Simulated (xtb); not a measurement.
# Energy and gradient calculation of B5H5 (charge −2)

System: B5H5, charge −2.
Method: GFN2-xTB (xtb 6.7.1).

The geometry comes from this level: GFN2-xTB.

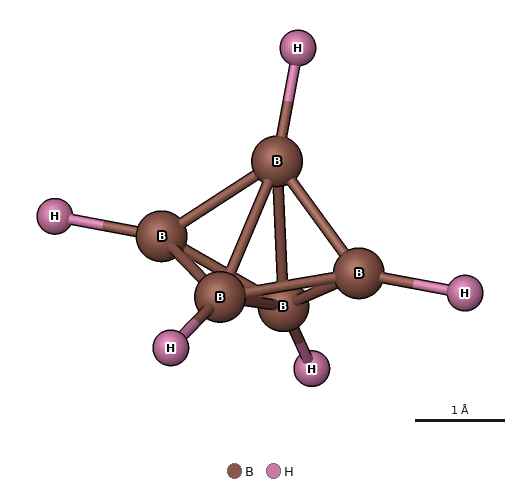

*The structure as given in the input (ball-and-stick view, seen at a tilt).*

Bond lengths as drawn: B–B 1.63 to 1.86 Å and B–H 1.30 to 1.33 Å.

**The input (mol.coord)**
```
$coord
      0.239182635594      1.283539778368      1.555414675918  b
      1.266305476112     -1.573385971363     -0.221967230599  b
      1.406863305261      1.320597307672     -1.303419697199  b
     -1.409849072538     -1.320653999456      1.303816539686  b
     -1.505903851453      0.286803733934     -1.333201780923  b
      0.523208472125      2.837272598036      3.449335992541  h
      2.803616575756     -3.483842391576     -0.490365032079  h
      2.929245568521      2.747491709855     -2.714686064331  h
     -2.928905417819     -2.740178469752      2.711964858712  h
     -3.323782588821      0.642336807022     -2.956873364463  h
$end
```

**File .CHRG**
```
-2
```

**File .UHF**
```
0
```

Launched with:
```bash
xtb mol.coord --grad > out.txt 2> xtb.err
```

**The program's output**
```
* xtb version 6.7.1
   ID    Z sym.   atoms
    1    5 b      1-5
    2    1 h      6-10

           -------------------------------------------------
          |                Calculation Setup                |
           -------------------------------------------------

          program call               : xtb mol.coord --grad
          coordinate file            : mol.coord
          omp threads                :                     1

           -------------------------------------------------
          |                 G F N 2 - x T B                 |
           -------------------------------------------------

      * Hamiltonian:
        H0-scaling (s, p, d)           1.850000    2.230000    2.230000
        zeta-weighting                 0.500000
      * Dispersion:
        s8                             2.700000
        a1                             0.520000
        a2                             5.000000
        s9                             5.000000
      * Repulsion:
        kExp                           1.500000    1.000000
        rExp                           1.000000
      * Coulomb:
        alpha                          2.000000
        third order                    shell-resolved
        anisotropic                    true
        a3                             3.000000
        a5                             4.000000
        cn-shift                       1.200000
        cn-exp                         4.000000
        max-rad                        5.000000

          ...................................................
          :                      SETUP                      :
          :.................................................:
          :  # basis functions                  25          :
          :  # atomic orbitals                  25          :
          :  # shells                           15          :
          :  # electrons                        22          :
          :  max. iterations                   250          :
          :  Hamiltonian                  GFN2-xTB          :
          :  restarted?                      false          :
          :  GBSA solvation                  false          :
          :  PC potential                    false          :
          :  electronic temp.          300.0000000     K    :
          :  accuracy                    1.0000000          :
          :  -> integral cutoff          0.2500000E+02      :
          :  -> integral neglect         0.1000000E-07      :
          :  -> SCF convergence          0.1000000E-05 Eh   :
          :  -> wf. convergence          0.1000000E-03 e    :
          :  Broyden damping             0.4000000          :
          :  net charge                         -2          :
          :  unpaired electrons                  0          :
          ...................................................

 iter      E             dE          RMSdq      gap      omega  full diag
   1     -8.5015245 -0.850152E+01  0.162E+01    4.39       0.0  T
   2     -8.6661649 -0.164640E+00  0.924E+00    4.34       1.0  T
   3     -8.4737023  0.192463E+00  0.651E+00    4.90       1.0  T
   4     -8.7507476 -0.277045E+00  0.274E+00    4.26       1.0  T
   5     -8.8012839 -0.505363E-01  0.516E-01    4.33       1.0  T
   6     -8.8013528 -0.689051E-04  0.264E-01    4.32       1.0  T
   7     -8.8013599 -0.709786E-05  0.955E-02    4.32       1.0  T
   8     -8.8014376 -0.777340E-04  0.439E-02    4.32       1.0  T
   9     -8.8014438 -0.613363E-05  0.183E-02    4.32       1.7  T
  10     -8.8014447 -0.911091E-06  0.973E-03    4.32       3.2  T
  11     -8.8014449 -0.201420E-06  0.351E-03    4.32       9.0  T
  12     -8.8014449 -0.386067E-07  0.460E-04    4.32      68.8  T
  13     -8.8014449 -0.486557E-09  0.198E-04    4.32     159.6  T

   *** convergence criteria satisfied after 13 iterations ***

         #    Occupation            Energy/Eh            Energy/eV
      -------------------------------------------------------------
         1        2.0000           -0.0652739              -1.7762
       ...           ...                  ...                  ...
         5        2.0000           -0.0328007              -0.8926
         6        2.0000            0.0020749               0.0565
         7        2.0000            0.0748920               2.0379
         8        2.0000            0.0929644               2.5297
         9        2.0000            0.0930169               2.5311
        10        2.0000            0.1379495               3.7538
        11        2.0000            0.1380383               3.7562 (HOMO)
        12                          0.2969587               8.0807 (LUMO)
        13                          0.2972736               8.0892
        14                          0.3859687              10.5027
        15                          0.4772187              12.9858
        16                          0.5809449              15.8083
       ...                                ...                  ...
        25                          1.4260135              38.8038
      -------------------------------------------------------------
                  HL-Gap            0.1589205 Eh            4.3244 eV
             Fermi-level            0.2174985 Eh            5.9184 eV

 SCC (total)                   0 d,  0 h,  0 min,  0.003 sec
 SCC setup                      ...        0 min,  0.000 sec (  1.716%)
 Dispersion                     ...        0 min,  0.000 sec (  0.966%)
 classical contributions        ...        0 min,  0.000 sec (  0.324%)
 integral evaluation            ...        0 min,  0.001 sec ( 16.642%)
 iterations                     ...        0 min,  0.002 sec ( 50.868%)
 molecular gradient             ...        0 min,  0.001 sec ( 27.937%)
 printout                       ...        0 min,  0.000 sec (  1.341%)

         :::::::::::::::::::::::::::::::::::::::::::::::::::::
         ::                     SUMMARY                     ::
         :::::::::::::::::::::::::::::::::::::::::::::::::::::
         :: total energy              -8.721508991952 Eh    ::
         :: gradient norm              0.000888686359 Eh/a0 ::
         :: HOMO-LUMO gap              4.324445809803 eV    ::
         ::.................................................::
         :: SCC energy                -8.801441419662 Eh    ::
         :: -> isotropic ES            0.531211994081 Eh    ::
         :: -> anisotropic ES          0.026623504417 Eh    ::
         :: -> anisotropic XC          0.002980138124 Eh    ::
         :: -> dispersion             -0.016374267634 Eh    ::
         :: repulsion energy           0.079932427710 Eh    ::
         :: add. restraining           0.000000000000 Eh    ::
         :: total charge              -2.000000000000 e     ::
         :::::::::::::::::::::::::::::::::::::::::::::::::::::

           -------------------------------------------------
          |                Property Printout                |
           -------------------------------------------------

    * Orbital Energies and Occupations

         #    Occupation            Energy/Eh            Energy/eV
      -------------------------------------------------------------
         1        2.0000           -0.0652739              -1.7762
         2        2.0000           -0.0521105              -1.4180
         3        2.0000           -0.0520459              -1.4162
         4        2.0000           -0.0387090              -1.0533
         5        2.0000           -0.0328007              -0.8926
         6        2.0000            0.0020749               0.0565
         7        2.0000            0.0748920               2.0379
         8        2.0000            0.0929644               2.5297
         9        2.0000            0.0930169               2.5311
        10        2.0000            0.1379495               3.7538
        11        2.0000            0.1380383               3.7562 (HOMO)
        12                          0.2969587               8.0807 (LUMO)
        13                          0.2972736               8.0892
        14                          0.3859687              10.5027
        15                          0.4772187              12.9858
        16                          0.5809449              15.8083
        17                          0.5839264              15.8894
        18                          0.5998405              16.3225
        19                          0.6012277              16.3602
        20                          0.6096265              16.5888
        21                          0.6104277              16.6106
        22                          0.8865900              24.1253
       ...                                ...                  ...
        25                          1.4260135              38.8038
      -------------------------------------------------------------
                  HL-Gap            0.1589205 Eh            4.3244 eV
             Fermi-level            0.2174985 Eh            5.9184 eV

     #   Z          covCN         q      C6AA      α(0)
     1   5 b        4.401     0.048    21.875     7.536
     2   5 b        4.400     0.048    21.876     7.536
     3   5 b        3.689    -0.018    22.868     7.747
     4   5 b        3.697    -0.019    22.912     7.749
     5   5 b        4.403     0.047    21.880     7.537
     6   1 h        0.824    -0.409    55.165    11.653
     7   1 h        0.823    -0.409    55.269    11.665
     8   1 h        0.776    -0.441    73.571    13.502
     9   1 h        0.784    -0.438    71.612    13.313
    10   1 h        0.826    -0.408    54.686    11.601

 Mol. C6AA /au·bohr⁶  :       3955.575262
 Mol. C8AA /au·bohr⁸  :      81559.128434
 Mol. α(0) /au        :         99.839097

Wiberg/Mayer (AO) data.
largest (>0.10) Wiberg bond orders for each atom

 ---------------------------------------------------------------------------
     #   Z sym  total        # sym  WBO       # sym  WBO       # sym  WBO
 ---------------------------------------------------------------------------
     1   5 b    3.574 --     3 b    0.934     4 b    0.928     6 h    0.800
                             2 b    0.437     5 b    0.436
     2   5 b    3.573 --     4 b    0.931     3 b    0.930     7 h    0.800
                             1 b    0.437     5 b    0.437
     3   5 b    3.680 --     1 b    0.934     2 b    0.930     5 b    0.929
                             8 h    0.787
     4   5 b    3.682 --     5 b    0.932     2 b    0.931     1 b    0.928
                             9 h    0.790
     5   5 b    3.574 --     4 b    0.932     3 b    0.929    10 h    0.801
                             2 b    0.437     1 b    0.436
     6   1 h    0.833 --     1 b    0.800
     7   1 h    0.833 --     2 b    0.800
     8   1 h    0.805 --     3 b    0.787
     9   1 h    0.808 --     4 b    0.790
    10   1 h    0.834 --     5 b    0.801
 ---------------------------------------------------------------------------

Topologies differ in total number of bonds
Writing topology from bond orders to xtbtopo.mol

molecular dipole:
                 x           y           z       tot (Debye)
 q only:       -0.012      -0.007       0.004
   full:       -0.009      -0.005       0.003       0.028
molecular quadrupole (traceless):
                xx          xy          yy          xz          yz          zz
 q only:       -0.378      -4.467       0.155       4.459       4.169       0.223
  q+dip:       -0.323      -3.625       0.114       3.595       3.359       0.209
   full:       -0.398      -4.509       0.149       4.479       4.188       0.249

           -------------------------------------------------
          | TOTAL ENERGY               -8.721508991952 Eh   |
          | GRADIENT NORM               0.000888686359 Eh/α |
          | HOMO-LUMO GAP               4.324445809803 eV   |
           -------------------------------------------------

------------------------------------------------------------------------
------------------------------------------------------------------------
 total:
 *  cpu-time:     0 d,  0 h,  0 min,  0.009 sec
 * ratio c/w:     1.000 speedup
 SCF:
 *  cpu-time:     0 d,  0 h,  0 min,  0.003 sec
 * ratio c/w:     1.000 speedup
```

**Standard error**
```
normal termination of xtb
```

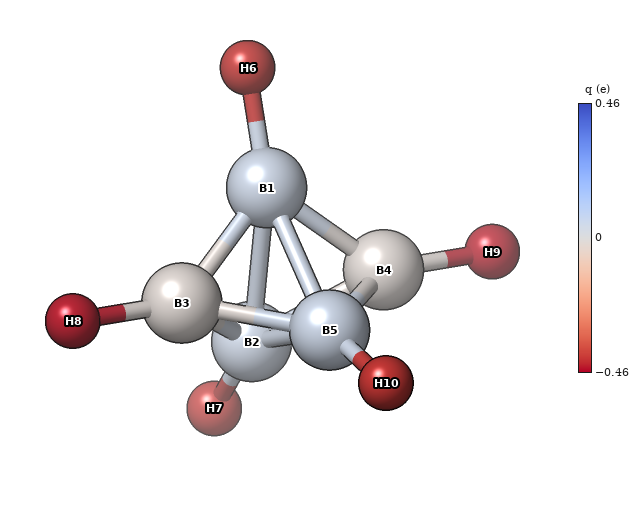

*Mulliken charges, as the colour of each atom (ball-and-stick view, seen at a tilt; atoms are numbered from 1 in the order of the input).*

By element: B −0.02 to +0.05 and H −0.44 to −0.41 e.

**Summary**

| quantity | value |
| --- | --- |
| outcome | converged |
| electrons treated | 22 |
| total energy | −8.721509 hartree |
| dispersion energy | −0.016374 hartree |
| basis functions | 25 |
| largest force | 0.024 eV/Å |
| HOMO | 3.76 eV |
| LUMO | 8.08 eV |
| hardware | 1 thread of Intel Xeon (Granite Rapids), 128 GiB of memory available, shared host |
| peak memory | 0.07 GiB |
